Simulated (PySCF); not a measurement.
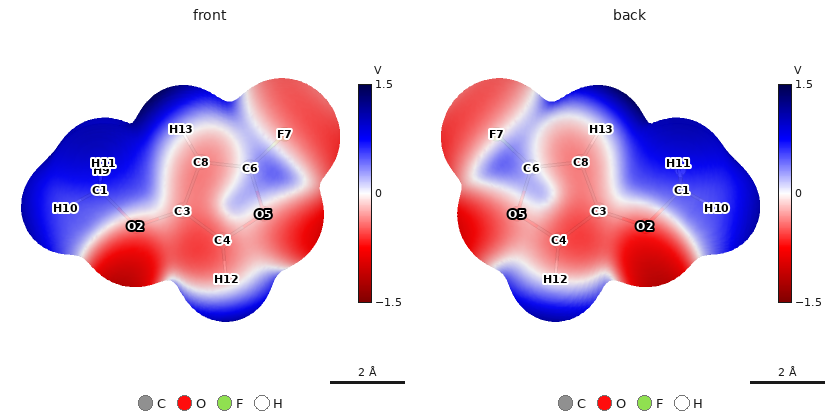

C₅H₅FO₂ (SMILES COc1coc(F)c1). The electrostatic potential painted on the density surface at 0.002 e/bohr³, seen from the front and from behind; red is negative and blue positive.

Geometry: GFN2-xTB.

Theory: PBE0/pcSseg-1, SCF density, gas phase, non-relativistic in PySCF 2.14.0.

```tsv
atom	x (Å)	y (Å)	z (Å)
C	-2.1135	0.3965	-0.2283
O	-1.2992	-0.6745	-0.6559
C	0.0341	-0.4882	-0.5431
C	0.9789	-1.4080	-0.9029
O	2.2237	-0.9183	-0.6650
C	2.0497	0.2979	-0.1612
F	3.1442	0.9791	0.1529
C	0.7435	0.6485	-0.0492
H	-1.9610	0.6138	0.8333
H	-3.1400	0.0719	-0.3879
H	-1.9221	1.3010	-0.8139
H	0.9008	-2.3905	-1.3158
H	0.3566	1.5713	0.3263
```

> Where is the surface potential most negative and most positive?

The most negative region (about −1.1 V) lies over O2, the most positive (about +1.4 V) over H13. O2 is a likely acceptor of a hydrogen bond.

> What dipole moment does the calculation give?

Its dipole moment is 2.43 D.

Run time: the PBE0/pcSseg-1 NMR shielding run behind this (13 atoms in its input) took 23 s (wall time) on one thread of Arm Neoverse V1, with a peak memory of 0.73 GiB. The host was shared with other jobs.
